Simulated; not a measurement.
# Mo/AlN/W: conductance against the thickness of the layer, part 4 of 6

Wanted: T(E), the conductance and its decay constant for Mo/AlN/W. The lower electrode is Mo bcc(001), the upper one W bcc(001); the barrier is AlN zinc blende(001) (Al and N faces). In the first transport cell, after relaxation, the nearest pair of electrode and barrier is Mo–Al at 2.82 Å, at a slant, at the lower face and W–N at 2.50 Å, at a slant, at the upper one. All share a net of side 3.15 Å, which strains the lower electrode by +0.0 %, the upper one by -0.6 % and the barrier by +1.2 %, against typed lattice constants near PBE's. The first steps treat the bulk electrodes alone.

PBE DFT, plane waves, PAW files (the session's first sound run).

So far, transmission at the energy nearest the Fermi level, one spin: step 5 (T(E) of the junction) 0.00227. Also channels at the energy nearest the Fermi level, one spin: step 5 1.62.

### Step 6. Conductance, atomic planes in the barrier 4, gap between the electrodes 6.34 Å

Level of this step: PBE DFT, plane waves, PAW files; ballistic transmission by layer matching between semi-infinite leads.

System of this step: Mo/AlN/W. The cell holds 26 atoms: 11 Mo, 2 Al, 2 N and 11 W. Cell: a = 3.150 Å, b = 3.150 Å, c = 51.983 Å, α = 90.0°, β = 90.0°, γ = 90.0°. Regions: left electrode, 11 atoms (11 Mo); barrier, 4 atoms (2 Al and 2 N); right electrode, 11 atoms (11 W). Vacuum lies along c.

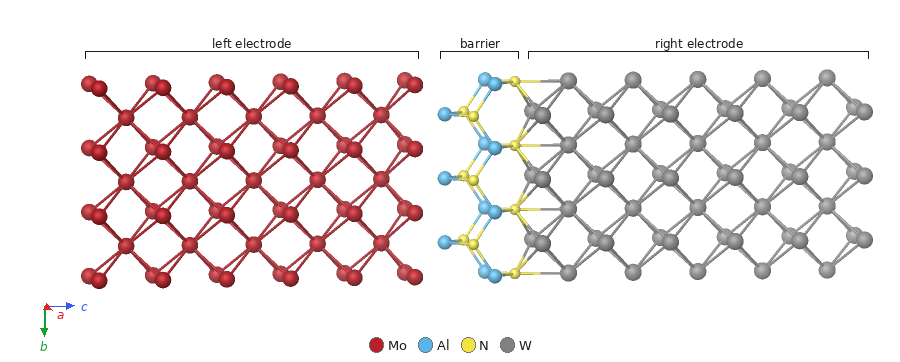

The cell of this step (molybdenum red, aluminium blue, nitrogen yellow, tungsten grey). 1×3×1 cells are drawn. Some periodic images of atoms are drawn too.

The conductance needs T(E) within ten thermal energies of the Fermi level, on steps under 1.5 kT, and a finer mesh (26×26), since the current can rest on few wavevectors.

Input file input.yaml:

```yaml
crystal:
  lattice:
    - [3.15, 0.0, 0.0]
    - [0.0, 3.15, 0.0]
    - [0.0, 0.0, 51.9832957868]
  atoms:
    - { symbol: Mo, position: [0.0, 0.0, 0.1346586417] }
    - { symbol: Mo, position: [0.5, 0.5, 0.1651224147] }
    - { symbol: Mo, position: [0.0, 0.0, 0.1955861876] }
    - { symbol: Mo, position: [0.5, 0.5, 0.2260499606] }
    - { symbol: Mo, position: [0.0, 0.0, 0.2565137336] }
    - { symbol: Mo, position: [0.5, 0.5, 0.2869775066] }
    - { symbol: Mo, position: [0.0, 0.0, 0.3174412796] }
    - { symbol: Mo, position: [0.5, 0.5, 0.3479050526] }
    - { symbol: Mo, position: [0.0, 0.0, 0.3783688256] }
    - { symbol: Mo, position: [0.5, 0.5, 0.4088325986] }
    - { symbol: Mo, position: [0.0, 0.0, 0.43615564] }
    - { symbol: Al, position: [0.5, 0.5, 0.4694436548] }
    - { symbol: "N", position: [0.0, 0.5, 0.492148134] }
    - { symbol: Al, position: [0.0, 0.0, 0.5125012967] }
    - { symbol: "N", position: [0.5, 0.0, 0.5362561378] }
    - { symbol: W, position: [0.0, 0.5, 0.5580317821] }
    - { symbol: W, position: [0.5, 0.0, 0.58751531] }
    - { symbol: W, position: [0.0, 0.5, 0.6183848709] }
    - { symbol: W, position: [0.5, 0.0, 0.6492544318] }
    - { symbol: W, position: [0.0, 0.5, 0.6801239928] }
    - { symbol: W, position: [0.5, 0.0, 0.7109935537] }
    - { symbol: W, position: [0.0, 0.5, 0.7418631146] }
    - { symbol: W, position: [0.5, 0.0, 0.7727326756] }
    - { symbol: W, position: [0.0, 0.5, 0.8036022365] }
    - { symbol: W, position: [0.5, 0.0, 0.8344717974] }
    - { symbol: W, position: [0.0, 0.5, 0.8653413583] }
kpoints:
  mp_grid: { grid: [8, 8, 1] }
scf:
  occupations: { method: fermi_dirac, width: 0.1 }
  max_iter: 150
hamiltonian:
  xc: pbe
output:
  transmission:
    kmesh: [26, 26]
    e_range: [-0.26, 0.27]
    de: 0.0375
    leads: [[4, 5], [20, 21]]
```

On the command line:

```bash
$ dft run input.yaml --threads 4 --pin off --max-ram 12288MiB --backend cpu --events-out ev --progress --plain --runs-dir out
```

Numbers of over 12 decimals in the logs are rounded to 6 here.

Output:

```text
[...]
Crystal: 26 atoms, lattice volume = 515.804 Å³
Basis set: ecut = 420 eV, 10165 PW (Γ)
Bands: 195, of which v1, the nominal top of the filled ones, is band 162 counted from 1 (161 counted from 0)
Symmetry: 4 space group operations
[...]
k-points: 25 of 64
[...]
SCF iter   1: F=—  HF=-170588.494404 eV  |F-HF|=—  |Δ(HF+E_count)|=         —  Δρ=1.03e-2  dr2=3.15e1  ethr=1.77e-3  ⟨swp⟩=8.0  Hψ=21908  notcnv=0
[...]
SCF iter  10: F=-170588.135684 eV  HF=-170588.135684 eV  |F-HF|=1.69e-8  |Δ(HF+E_count)|=   1.37e-8  Δρ=1.28e-6  dr2=3.17e-8  ethr=3.09e-11  ⟨swp⟩=7.4  Hψ=12329  notcnv=0
SCF 1 converged in 10 iterations: F = -170588.135684 eV  dr2 = 3.17e-8
[...]
transmission: 961 of 9604 steps passed
transmission: 1921 of 9604 steps passed
[...]
transmission: 9604 of 9604 steps passed
SCF converged after 10 iterations
Free energy (F): -170588.135684 eV
[...]
Internal energy: -170587.589989 eV  (E = F + TS)
E sigma→0 (E₀):  -170587.862836 eV
Entropy (-TS):   -0.545695 eV (-20.988 meV/atom)
Fermi energy:    14.487777 eV
[...]
--- Band table (eV; the first three rows and the last of 25) ---
  k-point 0: bands = [... 158 lower, 13.9216, 14.0622, 14.0920, 14.1342, 14.1386, 14.2102, 14.2612, 14.3605, ... 29 higher]
  k-point 1: bands = [... 158 lower, 13.9407, 14.2049, 14.2718, 14.3408, 14.3591, 14.3779, 14.5208, 14.6183, ... 29 higher]
  k-point 2: bands = [... 158 lower, 14.0551, 14.1293, 14.1498, 14.1624, 14.4271, 14.7726, 14.8111, 14.8407, ... 29 higher]
  k-point 24: bands = [... 158 lower, 15.3398, 15.5849, 15.5974, 16.0672, 16.1550, 16.2787, 16.2844, 16.4078, ... 29 higher]
--- Transmission ---
  basis      : 89 plane waves across, 49 finite elements along
  points     : 196, standing for a mesh of 26 x 26
  filling    : by the input's occupations and mesh, since the crystals that have channels conduct as metals do. If one of these is a semiconductor, that mesh has misplaced its level
[...]
filled         : 13.3 meV under the level at which it is neutral
    channels       : 1.606509e0 a spin
    conductance    : 1.2483e15 S/m² at 300 K; may be off by some 0.0 % by where its bands' edges are placed, 4.5 % from the k-mesh, 0.1 % from the distance to neutral
    slowest decay  : 0.0161 /Å at (0.1923, 0.2308)
[...]
filled         : 34.9 meV under the level at which it is neutral
    channels       : 1.198225e0 a spin
[...]
slowest decay  : 0.0375 /Å at (0.4231, 0.4231)
  junction   : crystal 0 to crystal 1, 14.82 to 36.86 Å
    transmission   : 5.839128e-2 a spin
    conductance    : 4.7807e13 S/m² at 300 K (4.7100e13 on every other point, 4.8211e13 on every other energy)
    error estimate : 0.8 % from the energy spacing and 0.2 % from band edges of the leads and from resonances (wavevectors taken as independent; lower de), 28.2 % from the k-mesh, 84.2 % from the steps of its leads' Hamiltonians or their offsets (lay more layers), 6.0 % from the distance to neutral
    resistance     : 1.9988e-2 Ω µm² beyond half of each lead's own
```

It took 9.1 min on 4 threads of Intel Xeon Platinum 8488C (Sapphire Rapids), shared host; peak memory 3.2 GiB; 27 min of CPU time.

Numbers from this step:

* free energy: -170588.1357 eV
* Fermi energy: 14.49 eV
* transmission at the energy nearest the Fermi level, one spin: 0.05839
* channels at the energy nearest the Fermi level, one spin: 1.607
* channels of the upper lead: 1.198
* step of the lead's Hamiltonian: 60.8 meV
* ballistic conductance of the lower lead: 1.25e15 S/m²
* potential step in the upper lead: 32.1 meV
* ballistic conductance of the upper lead: 9.46e14 S/m²
* junction conductance: 4.78e13 S/m²
* error estimates by source, in the log's order: 0.8, 0.2, 28.2, 84.2, 6 %
* added resistance times area: 0.01999 Ω um²

One spin. The transmission, zone mean by energy, zero at the Fermi level:

```tsv
energy (eV)	transmission, zone mean
-0.260	0.100
-0.223	0.0990
-0.185	0.0866
-0.147	0.0747
-0.110	0.0639
-0.072	0.0665
-0.035	0.0669
0.003	0.0584
0.040	0.0601
0.077	0.0516
0.115	0.0488
0.152	0.0456
0.190	0.0471
0.228	0.0601
0.265	0.0668
```

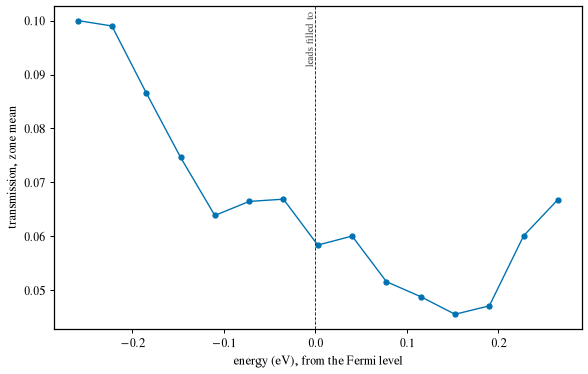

Transmission, zone mean against energy.

One spin. Open channels, zone mean against energy, zero at the Fermi level:

```tsv
energy (eV)	lower lead	upper lead
-0.260	1.51	1.12
-0.223	1.61	1.10
-0.185	1.61	1.13
-0.147	1.59	1.12
-0.110	1.59	1.13
-0.072	1.60	1.17
-0.035	1.64	1.17
0.003	1.61	1.20
0.040	1.59	1.24
0.077	1.57	1.29
0.115	1.67	1.25
0.152	1.75	1.28
0.190	1.84	1.34
0.228	1.90	1.41
0.265	2.06	1.48
```

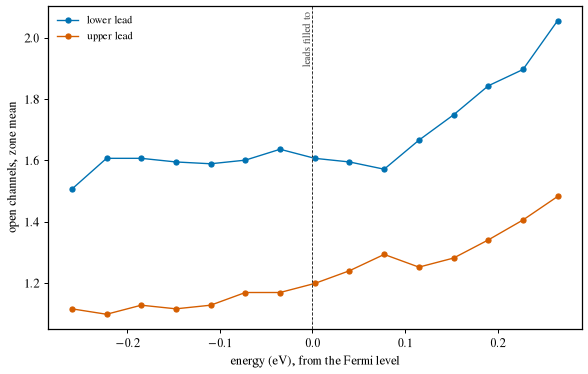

Open channels, zone mean, plotted against energy.

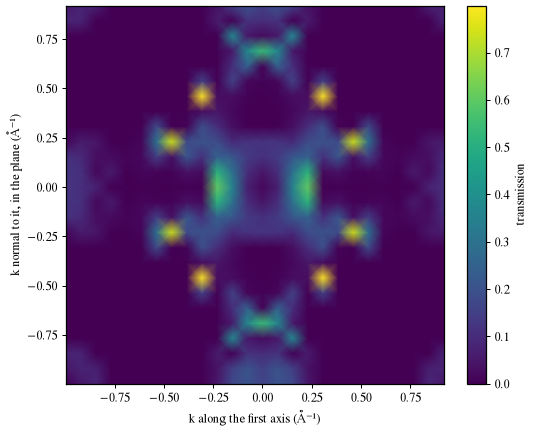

Transmission over k1 and k2. At 0.0025 eV from the Fermi level.

G = 4.8e13 S/m² (1/G = 0.0209 Ω µm²). The largest error estimate is 84 %, from the leads' potential steps. In the worse lead the potential repeats within 61 meV, which the program flags as too much for a lead, so G carries that doubt. By hand, Landauer's formula with T at one energy: G = (e²/h) ΣT / A = 3.874e-5 S × 0.117 / 9.922 Å² = 4.6e13 S/m², with T summed over both spins. The printed value averages T over the Fermi window and is 1.0 times this.

### Step 7. Conductance, atomic planes in the barrier 6, gap between the electrodes 8.51 Å

System of this step: Mo/AlN/W. The cell holds 28 atoms: 11 Mo, 3 Al, 3 N and 11 W. Cell: a = 3.150 Å, b = 3.150 Å, c = 54.155 Å, α = 90.0°, β = 90.0°, γ = 90.0°. Regions: left electrode, 11 atoms (11 Mo); barrier, 6 atoms (3 Al and 3 N); right electrode, 11 atoms (11 W). Vacuum lies along c.

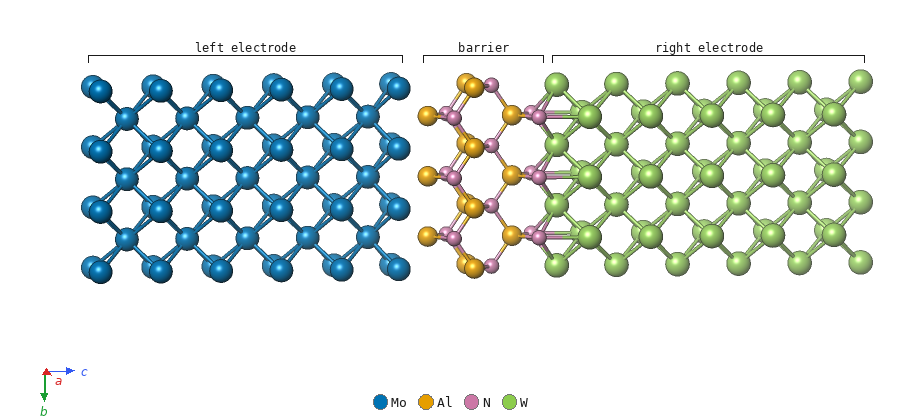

The cell of this step (molybdenum blue, aluminium orange, nitrogen pink, tungsten green). 1×3×1 cells are drawn. Some periodic images of atoms are drawn too.

Barrier layers are added or taken out in the middle, and the relaxed faces stay.

Input file input.yaml:

```yaml
crystal:
  lattice:
    - [3.15, 0.0, 0.0]
    - [0.0, 3.15, 0.0]
    - [0.0, 0.0, 54.1547594182]
  atoms:
    - { symbol: Mo, position: [0.0, 0.0, 0.1292591838] }
    - { symbol: Mo, position: [0.5, 0.5, 0.1585014395] }
    - { symbol: Mo, position: [0.0, 0.0, 0.1877436952] }
    - { symbol: Mo, position: [0.5, 0.5, 0.2169859509] }
    - { symbol: Mo, position: [0.0, 0.0, 0.2462282066] }
    - { symbol: Mo, position: [0.5, 0.5, 0.2754704623] }
    - { symbol: Mo, position: [0.0, 0.0, 0.304712718] }
    - { symbol: Mo, position: [0.5, 0.5, 0.3339549737] }
    - { symbol: Mo, position: [0.0, 0.0, 0.3631972294] }
    - { symbol: Mo, position: [0.5, 0.5, 0.3924394851] }
    - { symbol: Mo, position: [0.0, 0.0, 0.4186669443] }
    - { symbol: Al, position: [0.5, 0.5, 0.4506201971] }
    - { symbol: "N", position: [0.0, 0.5, 0.4724142863] }
    - { symbol: Al, position: [0.0, 0.0, 0.4919513406] }
    - { symbol: "N", position: [0.5, 0.0, 0.5123962544] }
    - { symbol: Al, position: [0.5, 0.5, 0.5323575956] }
    - { symbol: "N", position: [0.0, 0.5, 0.5548510487] }
    - { symbol: W, position: [0.5, 0.0, 0.575753547] }
    - { symbol: W, position: [0.0, 0.5, 0.6040548628] }
    - { symbol: W, position: [0.5, 0.0, 0.6336866354] }
    - { symbol: W, position: [0.0, 0.5, 0.663318408] }
    - { symbol: W, position: [0.5, 0.0, 0.6929501806] }
    - { symbol: W, position: [0.0, 0.5, 0.7225819532] }
    - { symbol: W, position: [0.5, 0.0, 0.7522137258] }
    - { symbol: W, position: [0.0, 0.5, 0.7818454984] }
    - { symbol: W, position: [0.5, 0.0, 0.811477271] }
    - { symbol: W, position: [0.0, 0.5, 0.8411090436] }
    - { symbol: W, position: [0.5, 0.0, 0.8707408162] }
kpoints:
  mp_grid: { grid: [8, 8, 1] }
scf:
  occupations: { method: fermi_dirac, width: 0.1 }
  max_iter: 150
hamiltonian:
  xc: pbe
output:
  transmission:
    kmesh: [26, 26]
    e_range: [-0.26, 0.27]
    de: 0.0375
    leads: [[4, 5], [22, 23]]
```

Output:

```text
[...]
Crystal: 28 atoms, lattice volume = 537.351 Å³
Basis set: ecut = 420 eV, 10581 PW (Γ)
Bands: 200, of which v1, the nominal top of the filled ones, is band 166 counted from 1 (165 counted from 0)
Symmetry: 4 space group operations
[...]
k-points: 25 of 64
[...]
SCF iter   1: F=—  HF=-171512.549704 eV  |F-HF|=—  |Δ(HF+E_count)|=         —  Δρ=9.87e-3  dr2=3.50e1  ethr=1.77e-3  ⟨swp⟩=8.1  Hψ=22668  notcnv=0
[...]
SCF iter  10: F=-171512.214583 eV  HF=-171512.214583 eV  |F-HF|=1.19e-8  |Δ(HF+E_count)|=   1.15e-8  Δρ=1.17e-6  dr2=2.67e-8  ethr=3.01e-11  ⟨swp⟩=7.5  Hψ=12706  notcnv=0
SCF 1 converged in 10 iterations: F = -171512.214583 eV  dr2 = 2.67e-8
[...]
transmission: 1000 of 9996 steps passed
transmission: 2000 of 9996 steps passed
[...]
transmission: 9996 of 9996 steps passed
SCF converged after 10 iterations
Free energy (F): -171512.214583 eV
[...]
Internal energy: -171511.666981 eV  (E = F + TS)
E sigma→0 (E₀):  -171511.940782 eV
Entropy (-TS):   -0.547602 eV (-19.557 meV/atom)
Fermi energy:    14.265043 eV
[...]
--- Band table (eV; the first three rows and the last of 25) ---
  k-point 0: bands = [... 162 lower, 13.6594, 13.8323, 13.8448, 13.9136, 13.9198, 13.9875, 14.0393, 14.1418, ... 30 higher]
  k-point 1: bands = [... 162 lower, 13.7217, 13.9836, 14.0501, 14.1195, 14.1417, 14.1548, 14.2988, 14.3994, ... 30 higher]
  k-point 2: bands = [... 162 lower, 13.8339, 13.9071, 13.9315, 13.9815, 14.2068, 14.5483, 14.5894, 14.6174, ... 30 higher]
  k-point 24: bands = [... 162 lower, 14.9709, 15.3350, 15.4049, 15.7640, 15.8443, 16.0549, 16.0615, 16.1847, ... 30 higher]
--- Transmission ---
  basis      : 89 plane waves across, 51 finite elements along
  points     : 196, standing for a mesh of 26 x 26
[...]
filled         : 13.0 meV under the level at which it is neutral
    channels       : 1.606509e0 a spin
[...]
slowest decay  : 0.0162 /Å at (0.1923, 0.2308)
[...]
filled         : 36.5 meV under the level at which it is neutral
    channels       : 1.198225e0 a spin
[...]
slowest decay  : 0.0353 /Å at (0.4231, 0.4231)
  junction   : crystal 0 to crystal 1, 14.82 to 39.03 Å
    transmission   : 1.838766e-2 a spin
[...]
resistance     : 6.4769e-2 Ω µm² beyond half of each lead's own
```

It took 10 min on 4 threads; peak memory 3.4 GiB; 28 min of CPU time.

This step gave:

| Item | Value |
| --- | --- |
| free energy | -171512.2146 eV |
| Fermi energy | 14.27 eV |
| transmission at the energy nearest the Fermi level, one spin | 0.01839 |
| step of the lead's Hamiltonian | 60.4 meV |
| potential step in the upper lead | 31.6 meV |
| ballistic conductance of the upper lead | 9.44e14 S/m² |
| junction conductance | 1.52e13 S/m² |
| error estimates by source, in the log's order | 0, 0.1, 25.1, 98.2, 2.6 % |
| added resistance times area | 0.06477 Ω um² |

One spin. The transmission, zone mean by energy, zero at the Fermi level:

```tsv
energy (eV)	transmission, zone mean
-0.260	0.0234
-0.223	0.0239
-0.185	0.0227
-0.147	0.0279
-0.110	0.0230
-0.072	0.0241
-0.035	0.0192
0.003	0.0184
0.040	0.0188
0.077	0.0180
0.115	0.0193
0.152	0.0206
0.190	0.0204
0.228	0.0162
0.265	0.0110
```

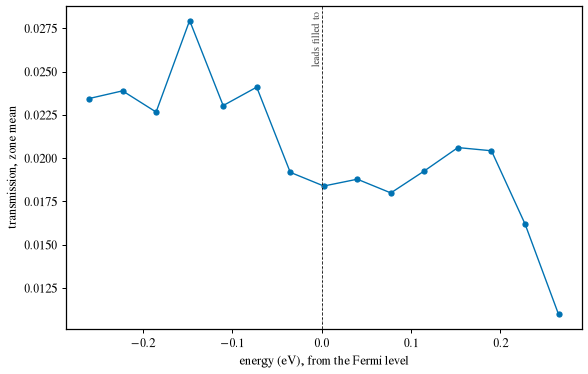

Transmission, zone mean, plotted against energy.

One spin. Open channels, zone mean against energy, zero at the Fermi level:

```tsv
energy (eV)	lower lead	upper lead
-0.260	1.51	1.12
-0.223	1.61	1.12
-0.185	1.61	1.13
-0.147	1.59	1.12
-0.110	1.59	1.13
-0.072	1.60	1.17
-0.035	1.62	1.17
0.003	1.61	1.20
0.040	1.59	1.24
0.077	1.57	1.29
0.115	1.67	1.25
0.152	1.75	1.27
0.190	1.86	1.34
0.228	1.90	1.39
0.265	2.06	1.46
```

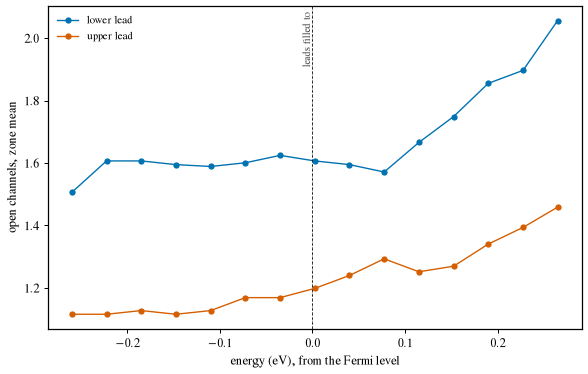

Open channels, zone mean, plotted against energy.

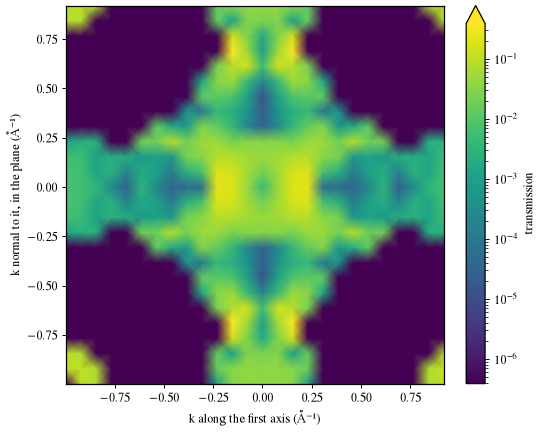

Transmission over k1 and k2. At 0.0025 eV from the Fermi level; zeros and values more than six decades under the largest are shown at that floor.

G = 1.5e13 S/m² (1/G = 0.0657 Ω µm²), 0.32 times the step before of this kind. The largest error estimate is 98 %, from the leads' potential steps. In the worse lead the potential repeats within 60 meV, which the program flags as too much for a lead, so G carries that doubt.

(Part 4 of 6 ends here.)

[Logs are printed without paths, hosts, clocks, repeated set-up lines and the standing remarks that a program may print on its own settings, such as how far it seeks lower states.]

[Hosts, paths, dates, database ids (printed as entryN), source tags and the programs' standing remarks are cut or masked in the printed files.]
